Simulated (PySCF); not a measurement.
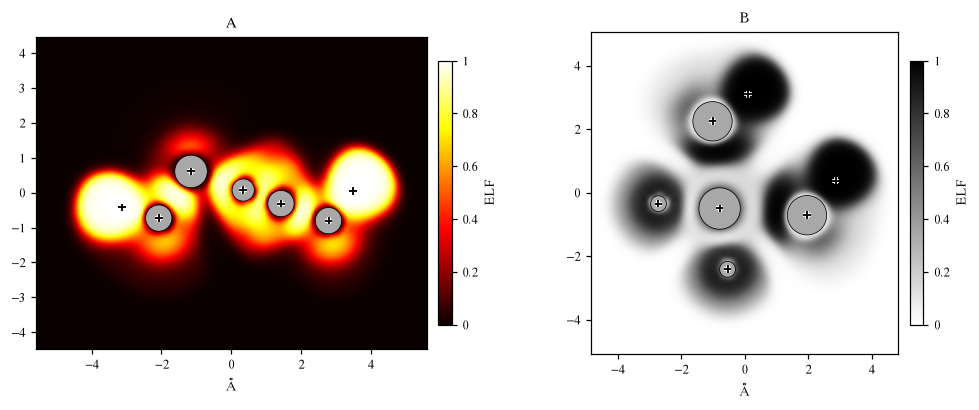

The electron localisation function of 2 systems, each on a plane through atoms (crosses mark nuclei in the plane; grey discs cover the cores).

Method: PySCF, wB97X-D/def2-SVPD, SCF density, gas phase, scalar-relativistic core potentials on the heavy atoms.

System 1: F$_{4}$H$_{6}$P$_{2}$Sn (cis-Sn(PH3)2F4), the plane of atoms P2, Sn1 and P7. Geometry: PBE0-D3(BJ)/def2-SVP; core potentials replace the inner electrons of Sn.

```xyz
13

Sn   -0.8178   -0.1493   -0.8041
P    -0.8537   -0.0042    1.9507
H     0.2962    0.0207    2.7822
H    -1.5482   -1.0762    2.5586
H    -1.5562    1.0926    2.5041
F    -0.7849   -0.2897   -2.7302
P     1.8971    0.0756   -1.2157
H     2.6244   -1.0046   -1.7714
H     2.7904    0.4403   -0.1762
H     2.2063    1.0918   -2.1491
F    -2.7150   -0.1820   -0.4317
F    -0.4516    1.7548   -0.5698
F    -0.3180   -1.9650   -0.3105
```

System 2: C$_{5}$H$_{12}$BN (B(NCMe)Me3), the plane of atoms B1, C12 and H13. Geometry: PBE0-D3(BJ)/def2-SVP.

```yaml
atoms:
  - { symbol: B, position_ang: [-0.0063, 0.0047, -0.8331] }
  - { symbol: N, position_ang: [0.0031, -0.0053, 0.7549] }
  - { symbol: C, position_ang: [0.0059, -0.0106, 1.9051] }
  - { symbol: C, position_ang: [0.0093, -0.0174, 3.3522] }
  - { symbol: H, position_ang: [0.5028, 0.8892, 3.7303] }
  - { symbol: H, position_ang: [0.5498, -0.9002, 3.7223] }
  - { symbol: H, position_ang: [-1.0233, -0.0456, 3.7289] }
  - { symbol: C, position_ang: [1.5607, 0.0120, -1.2681] }
  - { symbol: H, position_ang: [1.6169, 0.0225, -2.3694] }
  - { symbol: H, position_ang: [2.1102, -0.8829, -0.9281] }
  - { symbol: H, position_ang: [2.1087, 0.9014, -0.9119] }
  - { symbol: C, position_ang: [-0.7987, 1.3638, -1.2435] }
  - { symbol: H, position_ang: [-0.8374, 1.4266, -2.3442] }
  - { symbol: H, position_ang: [-0.3007, 2.2826, -0.8883] }
  - { symbol: H, position_ang: [-1.8427, 1.3855, -0.8855] }
  - { symbol: C, position_ang: [-0.7868, -1.3572, -1.2597] }
  - { symbol: H, position_ang: [-1.8311, -1.3917, -0.9040] }
  - { symbol: H, position_ang: [-0.2806, -2.2744, -0.9121] }
  - { symbol: H, position_ang: [-0.8225, -1.4097, -2.3610] }
```

Question: Which map belongs to which system?

Answer: Panel A is system 2, C$_{5}$H$_{12}$BN: the plane holds B, N, C and H. C–N (1.15 Å): the ELF peaks at about 0.85 between the atoms (a short, multiple covalent bond). Panel B is system 1, F$_{4}$H$_{6}$P$_{2}$Sn: the plane holds Sn, P, H and F. Sn–F (1.93 Å): the ELF peaks at about 0.80 in the valence shell of F, 0.6 Å from its nucleus, and drops to about 0.10 between the two atoms.

Cost: of two timed runs behind this (TDDFT wB97X-D/def2-SVPD; inputs of 13 to 19 atoms), the shorter took 55 s of wall time and the longer 3.4 min, on one thread of Arm Neoverse V1 or Arm Neoverse V2. The hosts were shared with other jobs.
